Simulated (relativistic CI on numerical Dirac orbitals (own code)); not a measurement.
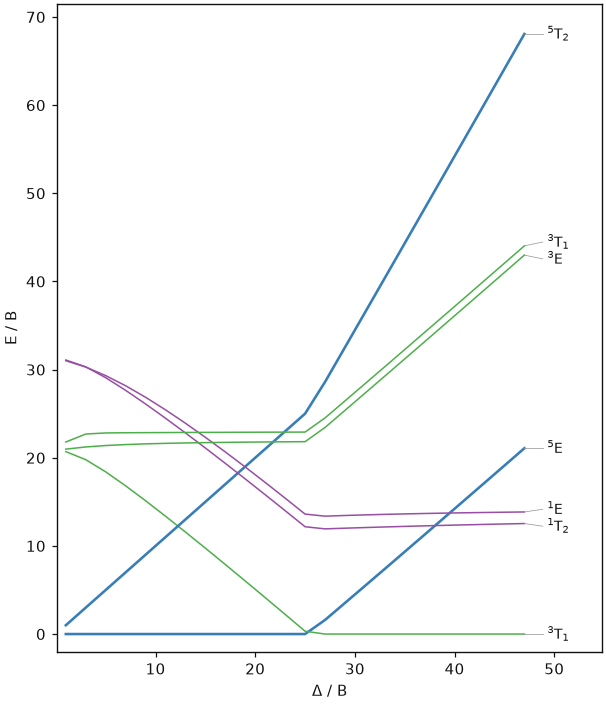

Term energies above the ground term against the cubic field splitting, with B = 650 cm⁻¹, C = 2,730 cm⁻¹. Parametric ligand-field model of a d shell (Racah B and C, crystal field, no spin-orbit coupling), computed by exact diagonalisation. Parity subscripts are left off.

### Which d count and geometry does this diagram belong to?

d⁴ in an octahedral field (d⁶ in a tetrahedral field gives the same diagram). The ground state changes: ⁵E from Δ/B = 1.00, then ³T₁ from Δ/B = 27.0. This is a change of spin, from S = 2.0 to S = 1.0, between Δ/B = 25.0 and Δ/B = 27.0. At Δ/B = 39.0 the lowest spin-allowed transitions from ³T₁ go to ³E at 22,800 cm⁻¹ (438 nm), ³T₁ at 23,500 cm⁻¹ (425 nm) and ³T₂ at 24,300 cm⁻¹ (412 nm).
